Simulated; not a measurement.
# HF/3-21G run of C5H12S (1-pentanethiol)

Aim: the vertical singlet–triplet gap of C5H12S (1-pentanethiol) at HF/3-21G, from 2 runs. 

The calculation is run with an electronic-structure code.

32 further runs of the same task are left out: 32 set aside as unsound or not needed. Runs told in other sessions of the task aren't counted.

### 1 The structure to begin with

C5H12S: 18 atoms, total charge 0, spin state singlet. As SMILES, `CCCCCS`. The shape is that of a PBE0-D4/def2-TZVP optimisation. This is one conformer, not always the lowest.

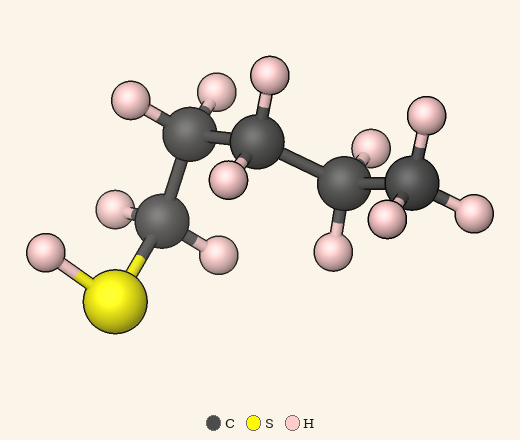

The structure, seen from a chosen angle (carbon dark grey, sulfur yellow, hydrogen pink).

### 2 A single-point energy at HF/3-21G

input.yaml

```yaml
crystal:
  periodic: [false, false, false]
  atoms:
    - {symbol: C, position_ang: [-0.997990, 2.375080, 0.021870]}
    - {symbol: C, position_ang: [-0.913230, 0.862710, 0.132680]}
    - {symbol: C, position_ang: [0.488290, 0.382170, 0.473370]}
    - {symbol: C, position_ang: [0.599160, -1.117710, 0.702290]}
    - {symbol: C, position_ang: [0.203520, -1.990090, -0.478500]}
    - {symbol: S, position_ang: [1.132020, -1.686180, -2.006490]}
    - {symbol: H, position_ang: [-0.715470, 2.855490, 0.962910]}
    - {symbol: H, position_ang: [-0.323320, 2.748310, -0.753500]}
    - {symbol: H, position_ang: [-2.008450, 2.704790, -0.230060]}
    - {symbol: H, position_ang: [-1.616230, 0.507630, 0.896320]}
    - {symbol: H, position_ang: [-1.237600, 0.416810, -0.813540]}
    - {symbol: H, position_ang: [1.173390, 0.676780, -0.328450]}
    - {symbol: H, position_ang: [0.831710, 0.896180, 1.378220]}
    - {symbol: H, position_ang: [1.625970, -1.364550, 0.993610]}
    - {symbol: H, position_ang: [-0.035790, -1.404720, 1.550500]}
    - {symbol: H, position_ang: [0.287220, -3.046900, -0.219750]}
    - {symbol: H, position_ang: [-0.837330, -1.817510, -0.762110]}
    - {symbol: H, position_ang: [2.344150, -1.998270, -1.519380]}
basis:
  gaussian: {orbitals: 3-21G.json}
hamiltonian: {xc: hf}
accuracy: high
output: {orbitals: {seedname: orbitals}}
```

The basis set 3-21G is read from a file made from the Basis Set Exchange's data (not shown).

Run with:

```sh
$ dft run input.yaml --threads 1 --pin off --max-ram 3480MiB --events-out events.jsonl --progress --plain --runs-dir runs
```

Output:

```text
Warning: RAYON_NUM_THREADS=1 ignored (pool sized by the plan → 1); use --threads N
Functional definition: HF
  name "HF"
  exchange = exact_x
  correlation = 0
2088 factors; integrals over basis functions are off by at most 1.5e-8 eV
mean field evaluation 1: about -16073.7131 eV, gradient 2.7e1 eV
mean field evaluation 2: about -16074.3914 eV, gradient 2.7e1 eV
mean field evaluation 4: about -16076.4815 eV, gradient 2.5e0 eV
mean field evaluation 8: about -16076.4960 eV, gradient 2.1e-4 eV
mean field -16076.49599503 eV, -590.8003307768 hartree, gradient 2.5e-8 eV, S^2 0.000000; 0 other end points of the search recorded, 0 dependent functions left out
reference -16076.49599503 eV, -590.8003307768 hartree; 29, 29 occupied and 53, 53 virtual orbitals, 2088 factors
Total energy: -16076.49599503 eV, -590.8003307768 hartree
```

Run time: 2.9 s. Hardware: 1 thread of Arm Neoverse V1, shared host; peak memory 0.25 GiB.

### 3 The triplet at the same level

job.yaml

```yaml
crystal:
  periodic: [false, false, false]
  atoms:
    - symbol: C
      position_ang: [-0.997990, 2.375080, 0.021870]
    - symbol: C
      position_ang: [-0.913230, 0.862710, 0.132680]
    - symbol: C
      position_ang: [0.488290, 0.382170, 0.473370]
    - symbol: C
      position_ang: [0.599160, -1.117710, 0.702290]
    - symbol: C
      position_ang: [0.203520, -1.990090, -0.478500]
    - symbol: S
      position_ang: [1.132020, -1.686180, -2.006490]
    - symbol: H
      position_ang: [-0.715470, 2.855490, 0.962910]
    - symbol: H
      position_ang: [-0.323320, 2.748310, -0.753500]
    - symbol: H
      position_ang: [-2.008450, 2.704790, -0.230060]
    - symbol: H
      position_ang: [-1.616230, 0.507630, 0.896320]
    - symbol: H
      position_ang: [-1.237600, 0.416810, -0.813540]
    - symbol: H
      position_ang: [1.173390, 0.676780, -0.328450]
    - symbol: H
      position_ang: [0.831710, 0.896180, 1.378220]
    - symbol: H
      position_ang: [1.625970, -1.364550, 0.993610]
    - symbol: H
      position_ang: [-0.035790, -1.404720, 1.550500]
    - symbol: H
      position_ang: [0.287220, -3.046900, -0.219750]
    - symbol: H
      position_ang: [-0.837330, -1.817510, -0.762110]
    - symbol: H
      position_ang: [2.344150, -1.998270, -1.519380]
basis:
  gaussian:
    orbitals: 3-21G.json
magnetization:
  spin_polarized: true
  initial_magnetization: 2
hamiltonian:
  xc: hf
accuracy: high
output: {orbitals: {seedname: orbitals}}
```

The basis set 3-21G is read from a file made from the Basis Set Exchange's data (not shown).

Run with:

```sh
$ dft run job.yaml --threads 1 --pin off --max-ram 3480MiB --events-out events.jsonl --progress --plain --runs-dir runs
```

Output (excerpt; [...] marks lines left out):

```text
Warning: RAYON_NUM_THREADS=1 ignored (pool sized by the plan → 1); use --threads N
Functional definition: HF
  name "HF"
[...]
2088 factors; integrals over basis functions are off by at most 1.5e-8 eV
[...]
mean field -16070.57960586 eV, -590.5829074853 hartree, gradient 4.6e-8 eV, S^2 2.013883; 1 other end points of the search recorded, 0 dependent functions left out
reference -16070.57960586 eV, -590.5829074853 hartree; 30, 28 occupied and 52, 54 virtual orbitals, 2088 factors
Total energy: -16070.57960586 eV, -590.5829074853 hartree
```

It took 11 s on 1 thread of Arm Neoverse V1, shared host; peak memory 0.35 GiB.

### 4 Summary of results

At HF/3-21G:

| quantity | value |
| --- | --- |
| singlet: total energy | -590.80033 Eh |
| singlet: HOMO energy | -9.71 eV |
| singlet: LUMO energy | 5.30 eV |
| singlet: HOMO–LUMO gap | 15.02 eV |
| triplet: total energy | -590.58291 Eh |
| triplet: HOMO energy (highest over α and β) | -3.24 eV |
| triplet: LUMO energy (lowest over α and β) | 0.04 eV |
| triplet: ⟨S²⟩ | 2.014 |
| vertical energy of the triplet above the singlet | 5.916 eV |

What this shows: At this shape the triplet lies 5.92 eV (136 kcal/mol) above the singlet.
